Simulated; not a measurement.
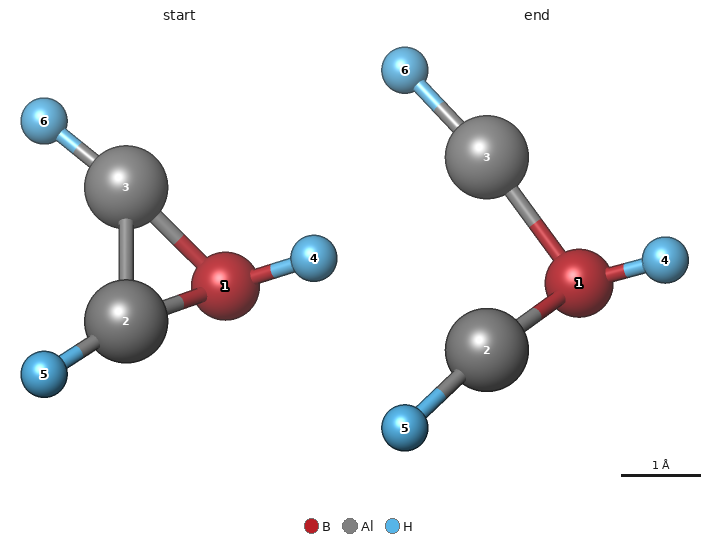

The structure of Al2BH3 before (left) and after (right) a relaxation, at one scale.

Style: ball-and-stick. Shown at a tilt.

These are results of RKS PBE-D4/def2-SVP, not measurements.

The input:
```yaml
crystal:
  periodic: [false, false, false]
  atoms:
    - {symbol: B, position_ang: [-0.595037, -0.990853, -0.360053]}
    - {symbol: Al, position_ang: [0.748108, 0.129010, -0.698689]}
    - {symbol: Al, position_ang: [-0.393233, 0.223775, 0.927195]}
    - {symbol: H, position_ang: [-1.642145, -0.751373, -1.108987]}
    - {symbol: H, position_ang: [2.019865, 0.605140, -0.916219]}
    - {symbol: H, position_ang: [-0.137559, 0.784302, 2.156753]}
basis:
  gaussian: {orbitals: def2-SVP}
hamiltonian: {xc: pbe, dispersion: d4}
relax: {f_tol: 0.03, max_steps: 250}
```

Run as
```bash
dft run in.yaml --threads 2 --pin off --events-out ev --progress --plain --max-ram 4352MiB
```

Summarise the run.

Answer. The energy falls by 96.2 kcal/mol in 10 accepted moves (11 points after the start). Largest force component: 8 eV/Å at the start, 0.0025 eV/Å at the end. The line search rejected the trial step at point 4 of the run, counted from 0. The largest moves after the best rigid fit, 0.78 Å, are those of H5 and H6. By element the largest moves are H 0.78 Å, Al 0.44 Å, B 0.09 Å. Some distances before and after: Al2–Al3 1.989 → 2.860 Å, Al2–H5 1.375 → 1.610 Å, B1–Al2 1.781 → 1.983 Å, B1–H4 1.309 → 1.229 Å. Bonds break: Al2–Al3 (1.99 → 2.86 Å). Among the angles between lasting bonds that change: Al2–B1–Al3 67.9° → 92.3°.

Cost: the run behind this (6 atoms in its input) took 12 s of wall time on 2 threads of Arm Neoverse V1. The host was shared with other jobs. The program was a development build.
